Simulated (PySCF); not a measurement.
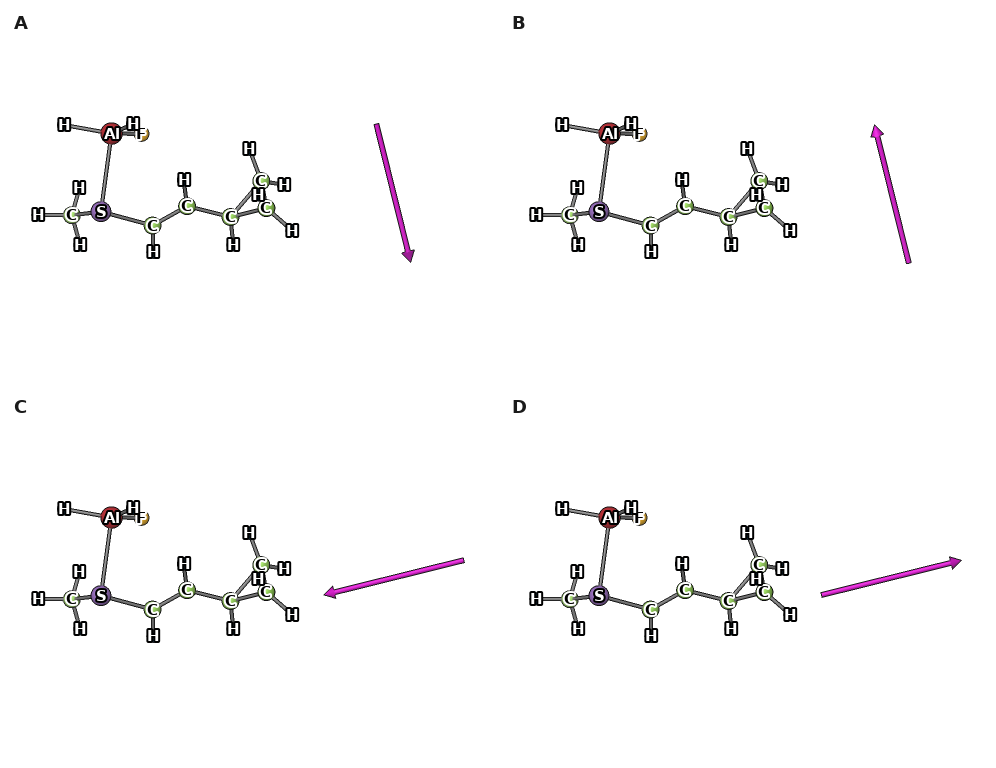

The same molecule four times, each with an arrow. The computed structure is the end point of a GFN2-xTB optimisation. No frequency run is at hand to confirm it as a minimum. Level of theory: PBE0/pcSseg-1, gas phase (PySCF 2.14.0).

Which arrow points along the dipole moment, from the negative to the positive end?

Answer. A. The dipole moment is 3.61 D.

The geometry is semi-empirical. Around Al such bond lengths and angles can be off by a tenth of an ångström or more and by several degrees, and values that hang on the shape move with them.

Time and hardware: the PBE0/pcSseg-1 NMR shielding run behind this (21 atoms in its input) needed 1.9 min (wall time) on one thread of Arm Neoverse N1, with a peak memory of 1 GiB. The host was shared with other jobs.
